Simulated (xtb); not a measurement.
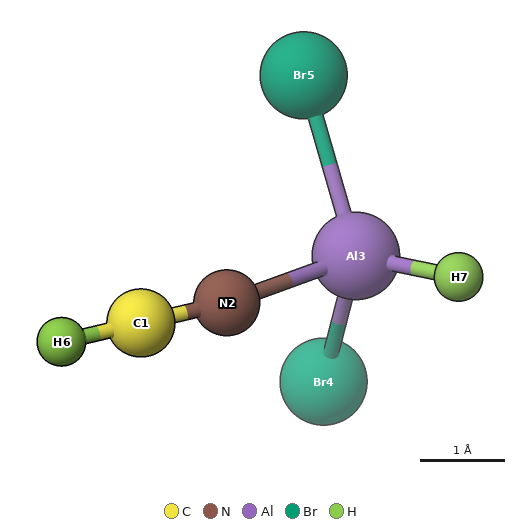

Fig. 1: The starting structure (ball-and-stick view, seen at a tilt; atoms are numbered from 1 in the order of the input). Sticks mark near contacts.

# Run report: CH$_{2}$AlBr$_{2}$N, geometry relaxation (part 1 of 4)

- system: CH$_{2}$AlBr$_{2}$N
- method: GFN1-xTB (xtb 6.7.1)

The geometry comes from this level: GFN2-xTB.

## Log
```
* xtb version 6.7.1
   ID    Z sym.   atoms
    1    6 C      1
    2    7 N      2
    3   13 Al     3
    4   35 Br     4, 5
    5    1 H      6, 7

           -------------------------------------------------
          |                Calculation Setup                |
           -------------------------------------------------

          program call               : xtb --ohess vtight --gfn 1 --input detailed.inp -- mol.xyz
          coordinate file            : mol.xyz
          omp threads                :                     1

           -------------------------------------------------
          |                 G F N 1 - x T B                 |
           -------------------------------------------------

      * Hamiltonian:
        H0-scaling (s, p, d)           1.850000    2.250000    2.000000
        zeta-weighting                 0.000000
      * Dispersion:
        s8                             2.400000
        a1                             0.630000
        a2                             5.000000
        s9                             0.000000
      * Repulsion:
        kExp                           1.500000
        rExp                           1.000000
      * Coulomb:
        alpha                          2.000000
        third order                    atomic
        anisotropic                    false
      * Halogen bond correction:
        rad-scale                      1.300000
        damping                        0.440000

          ...................................................
          :                      SETUP                      :
          :.................................................:
          :  # basis functions                  42          :
          :  # atomic orbitals                  39          :
          :  # shells                           17          :
          :  # electrons                        28          :
          :  # halogen bonds                     2          :
          :  max. iterations                   250          :
          :  Hamiltonian                  GFN1-xTB          :
          :  restarted?                      false          :
          :  GBSA solvation                  false          :
          :  PC potential                    false          :
          :  electronic temp.          300.0000000     K    :
          :  accuracy                    1.0000000          :
          :  -> integral cutoff          0.2500000E+02      :
          :  -> integral neglect         0.1000000E-07      :
          :  -> SCF convergence          0.1000000E-05 Eh   :
          :  -> wf. convergence          0.2000000E-04 e    :
          :  Broyden damping             0.4000000          :
          :  net charge                          0          :
          :  unpaired electrons                  0          :
          ...................................................

 iter      E             dE          RMSdq      gap      omega  full diag
   1    -15.6264687 -0.156265E+02  0.686E+00    5.37       0.0  T
   2    -15.6849323 -0.584636E-01  0.400E+00    4.42       1.0  T
   3    -15.6857532 -0.820994E-03  0.184E+00    2.69       1.0  T
   4    -15.6979781 -0.122249E-01  0.426E-01    2.69       1.0  T
   5    -15.6984202 -0.442140E-03  0.167E-01    2.92       1.0  T
   6    -15.6985701 -0.149853E-03  0.262E-02    2.96       1.4  T
   7    -15.6985722 -0.205987E-05  0.795E-03    2.97       4.8  T
   8    -15.6985723 -0.187238E-06  0.787E-04    2.98      48.0  T
   9    -15.6985723 -0.888360E-09  0.227E-04    2.98     166.4  T
  10    -15.6985723 -0.144382E-09  0.105E-04    2.98     361.3  T
  11    -15.6985723 -0.391580E-10  0.319E-05    2.98    1185.9  T

   *** convergence criteria satisfied after 11 iterations ***

         #    Occupation            Energy/Eh            Energy/eV
      -------------------------------------------------------------
         1        2.0000           -0.8298259             -22.5807
       ...           ...                  ...                  ...
         8        2.0000           -0.4906570             -13.3515
         9        2.0000           -0.4439707             -12.0811
        10        2.0000           -0.4380000             -11.9186
        11        2.0000           -0.4225504             -11.4982
        12        2.0000           -0.4225163             -11.4973
        13        2.0000           -0.4128269             -11.2336
        14        2.0000           -0.4103218             -11.1654 (HOMO)
        15                         -0.3008307              -8.1860 (LUMO)
        16                         -0.2998001              -8.1580
        17                         -0.1874400              -5.1005
        18                         -0.1693577              -4.6085
        19                         -0.0912670              -2.4835
       ...                                ...                  ...
        39                          1.3512792              36.7702
      -------------------------------------------------------------
                  HL-Gap            0.1094912 Eh            2.9794 eV
             Fermi-level           -0.3555763 Eh           -9.6757 eV

 SCC (total)                   0 d,  0 h,  0 min,  0.009 sec
 SCC setup                      ...        0 min,  0.000 sec (  0.794%)
 Dispersion                     ...        0 min,  0.000 sec (  0.328%)
 classical contributions        ...        0 min,  0.000 sec (  0.108%)
 integral evaluation            ...        0 min,  0.002 sec ( 24.174%)
 iterations                     ...        0 min,  0.003 sec ( 38.852%)
 molecular gradient             ...        0 min,  0.003 sec ( 32.790%)
 printout                       ...        0 min,  0.000 sec (  2.763%)

         :::::::::::::::::::::::::::::::::::::::::::::::::::::
         ::                     SUMMARY                     ::
         :::::::::::::::::::::::::::::::::::::::::::::::::::::
         :: total energy             -15.544394031088 Eh    ::
         :: gradient norm              0.029278803722 Eh/a0 ::
         :: HOMO-LUMO gap              2.979406611036 eV    ::
         ::.................................................::
         :: SCC energy               -15.698572346754 Eh    ::
         :: -> electrostatic           0.022239646799 Eh    ::
         :: repulsion energy           0.157379302407 Eh    ::
         :: dispersion energy         -0.003200979820 Eh    ::
         :: halogen bond corr.        -0.000000006921 Eh    ::
         :: add. restraining           0.000000000000 Eh    ::
         :: total charge               0.000000000000 e     ::
         :::::::::::::::::::::::::::::::::::::::::::::::::::::

      -----------------------------------------------------------
     |                   =====================                   |
     |                        A N C O P T                        |
     |                   =====================                   |
     |               Approximate Normal Coordinate               |
     |                Rational Function Optimizer                |
      -----------------------------------------------------------

          ...................................................
          :                      SETUP                      :
          :.................................................:
          :   optimization level         verytight          :
          :   max. optcycles                   200          :
          :   ANC micro-cycles                  20          :
          :   degrees of freedom                15          :
          :.................................................:
          :   RF solver                   davidson          :
          :   write xtbopt.log                true          :
          :   linear?                        false          :
          :   energy convergence         0.1000000E-06 Eh   :
          :   grad. convergence          0.2000000E-03 Eh/α :
          :   maximum RF displ.          1.0000000          :
          :   Hlow (freq-cutoff)         0.1000000E-01      :
          :   Hmax (freq-cutoff)         5.0000000          :
          :   S6 in model hess.         20.0000000          :
          ...................................................

generating ANC from exact Hessian ...
Using Lindh-Hessian (1995)
 Shifting diagonal of input Hessian by    1.0007076826088122E-002
 Lowest  eigenvalues of input Hessian
    0.010000    0.000000    0.000000    0.000000    0.000000    0.000000
    0.000000    0.010239    0.010775    0.011236    0.011952    0.014737
    0.015315    0.052361    0.083538    0.165412    0.213219    0.425758
 Highest eigenvalues
    0.165412    0.213219    0.425758    0.661515    0.691503    2.582588

........................................................................
.............................. CYCLE    1 ..............................
........................................................................

 iter      E             dE          RMSdq      gap      omega  full diag
   1    -15.6985723 -0.156986E+02  0.132E-06    2.98       0.0  T
   2    -15.6985723  0.142109E-13  0.386E-07    2.98   97945.5  T
   3    -15.6985723 -0.266454E-13  0.197E-07    2.98  100000.0  T
     SCC iter.                  ...        0 min,  0.001 sec
     gradient                   ...        0 min,  0.003 sec
 * total energy  :   -15.5443940 Eh     change       -0.5304202E-11 Eh
   gradient norm :     0.0292786 Eh/α   predicted     0.0000000E+00 (-100.00%)
   displ. norm   :     0.4303349 α      lambda       -0.8298443E-02
   maximum displ.:     0.2619430 α      in ANC's #3, #5, #9, ...

........................................................................
.............................. CYCLE    2 ..............................
........................................................................

 iter      E             dE          RMSdq      gap      omega  full diag
   1    -15.6796978 -0.156797E+02  0.415E-01    2.90       0.0  T
   2    -15.6807138 -0.101597E-02  0.235E-01    2.60       1.0  T
   3    -15.6810203 -0.306582E-03  0.940E-02    2.71       1.0  T
   4    -15.6810268 -0.650296E-05  0.289E-02    2.69       1.3  T
   5    -15.6810278 -0.980518E-06  0.130E-02    2.69       2.9  T
   6    -15.6810283 -0.454743E-06  0.921E-04    2.69      41.0  T
   7    -15.6810283 -0.478775E-08  0.134E-04    2.69     283.0  T
   8    -15.6810283 -0.128024E-09  0.134E-05    2.69    2819.0  T
     SCC iter.                  ...        0 min,  0.002 sec
     gradient                   ...        0 min,  0.003 sec
 * total energy  :   -15.5446004 Eh     change       -0.2063678E-03 Eh
   gradient norm :     0.0324081 Eh/α   predicted    -0.4917609E-02 (2282.93%)
   displ. norm   :     0.1717133 α      lambda       -0.4341033E-02
   maximum displ.:     0.1370128 α      in ANC's #9, #3, #7, ...

........................................................................
.............................. CYCLE    3 ..............................
........................................................................

 iter      E             dE          RMSdq      gap      omega  full diag
   1    -15.6896514 -0.156897E+02  0.219E-01    2.68       0.0  T
   2    -15.6899939 -0.342481E-03  0.124E-01    2.86       1.0  T
   3    -15.6900855 -0.916409E-04  0.487E-02    2.81       1.0  T
   4    -15.6900856 -0.946826E-07  0.152E-02    2.81       2.5  T
   5    -15.6900862 -0.530910E-06  0.598E-03    2.81       6.3  T
   6    -15.6900862 -0.744513E-07  0.223E-04    2.81     169.4  T
   7    -15.6900862 -0.385707E-09  0.101E-04    2.81     374.7  T
   8    -15.6900862 -0.447304E-10  0.367E-06    2.81   10311.2  T
     SCC iter.                  ...        0 min,  0.002 sec
     gradient                   ...        0 min,  0.003 sec
 * total energy  :   -15.5472016 Eh     change       -0.2601243E-02 Eh
   gradient norm :     0.0076664 Eh/α   predicted    -0.2234518E-02 ( -14.10%)
   displ. norm   :     0.1682437 α      lambda       -0.4436605E-03
   maximum displ.:     0.1104449 α      in ANC's #3, #1, #2, ...

........................................................................
.............................. CYCLE    4 ..............................
........................................................................

 iter      E             dE          RMSdq      gap      omega  full diag
   1    -15.6907820 -0.156908E+02  0.553E-02    2.77       0.0  T
   2    -15.6908077 -0.256618E-04  0.297E-02    2.82       1.3  T
   3    -15.6908144 -0.673059E-05  0.932E-03    2.81       4.1  T
   4    -15.6908144 -0.392919E-09  0.384E-03    2.81       9.8  T
   5    -15.6908145 -0.413050E-07  0.143E-03    2.81      26.4  T
   6    -15.6908145 -0.232036E-08  0.389E-05    2.81     971.8  T
   7    -15.6908145 -0.532552E-11  0.166E-05    2.81    2272.7  T
     SCC iter.                  ...        0 min,  0.002 sec
     gradient                   ...        0 min,  0.003 sec
 * total energy  :   -15.5470395 Eh     change        0.1621676E-03 Eh
   gradient norm :     0.0110852 Eh/α   predicted    -0.2281110E-03 (-240.66%)
   displ. norm   :     0.2079915 α      lambda       -0.1103112E-02
   maximum displ.:     0.1539418 α      in ANC's #3, #1, #2, ...

........................................................................
.............................. CYCLE    5 ..............................
........................................................................

 iter      E             dE          RMSdq      gap      omega  full diag
   1    -15.6949544 -0.156950E+02  0.532E-02    2.84       0.0  T
   2    -15.6949784 -0.240003E-04  0.304E-02    2.88       1.2  T
   3    -15.6949859 -0.749667E-05  0.661E-03    2.87       5.7  T
   4    -15.6949859 -0.306532E-07  0.361E-03    2.87      10.5  T
   5    -15.6949860 -0.369469E-07  0.108E-03    2.87      35.0  T
   6    -15.6949860 -0.375499E-09  0.110E-04    2.87     343.0  T
   7    -15.6949860 -0.227338E-10  0.226E-05    2.87    1668.8  T
     SCC iter.                  ...        0 min,  0.002 sec
     gradient                   ...        0 min,  0.003 sec
 * total energy  :   -15.5473505 Eh     change       -0.3110074E-03 Eh
   gradient norm :     0.0100531 Eh/α   predicted    -0.5754177E-03 (  85.02%)
   displ. norm   :     0.0929459 α      lambda       -0.4036017E-03
   maximum displ.:     0.0773357 α      in ANC's #3, #9, #8, ...

........................................................................
.............................. CYCLE    6 ..............................
........................................................................

 iter      E             dE          RMSdq      gap      omega  full diag
   1    -15.6919084 -0.156919E+02  0.655E-02    2.88       0.0  T
   2    -15.6919360 -0.275759E-04  0.349E-02    2.83       1.1  T
   3    -15.6919433 -0.731019E-05  0.139E-02    2.85       2.7  T
   4    -15.6919434 -0.868964E-07  0.517E-03    2.85       7.3  T
   5    -15.6919434 -0.674789E-07  0.189E-03    2.85      20.0  T
   6    -15.6919434 -0.467097E-08  0.217E-05    2.85    1740.8  T
   7    -15.6919434 -0.308376E-11  0.773E-06    2.85    4886.9  T
     SCC iter.                  ...        0 min,  0.002 sec
     gradient                   ...        0 min,  0.003 sec
 * total energy  :   -15.5475529 Eh     change       -0.2024628E-03 Eh
   gradient norm :     0.0029238 Eh/α   predicted    -0.2035428E-03 (   0.53%)
   displ. norm   :     0.0587685 α      lambda       -0.9640155E-04
   maximum displ.:     0.0349205 α      in ANC's #3, #8, #1, ...

........................................................................
.............................. CYCLE    7 ..............................
........................................................................

 iter      E             dE          RMSdq      gap      omega  full diag
   1    -15.6920561 -0.156921E+02  0.852E-03    2.85       0.0  T
   2    -15.6920565 -0.331091E-06  0.457E-03    2.86       8.3  T
   3    -15.6920565 -0.622107E-07  0.219E-03    2.86      17.2  T
   4    -15.6920565 -0.111956E-07  0.757E-04    2.86      49.9  T
   5    -15.6920565 -0.108634E-08  0.297E-04    2.86     127.4  T
   6    -15.6920565 -0.229852E-09  0.736E-05    2.86     513.5  T
   7    -15.6920565 -0.128662E-10  0.244E-06    2.86   15509.4  T
     SCC iter.                  ...        0 min,  0.002 sec
     gradient                   ...        0 min,  0.003 sec
 * total energy  :   -15.5476278 Eh     change       -0.7481407E-04 Eh
   gradient norm :     0.0020799 Eh/α   predicted    -0.4836664E-04 ( -35.35%)
   displ. norm   :     0.1650338 α      lambda       -0.1531291E-03
   maximum displ.:     0.1027203 α      in ANC's #3, #8, #5, ...

........................................................................
.............................. CYCLE    8 ..............................
........................................................................
```

Cost: the xtb run behind this (7 atoms in its input) took 0.43 s of wall time on one thread of Arm Neoverse V1. Launch command: `xtb --ohess vtight --gfn 1 --input detailed.inp -- mol.xyz > mol.out`. The host was shared with other jobs.
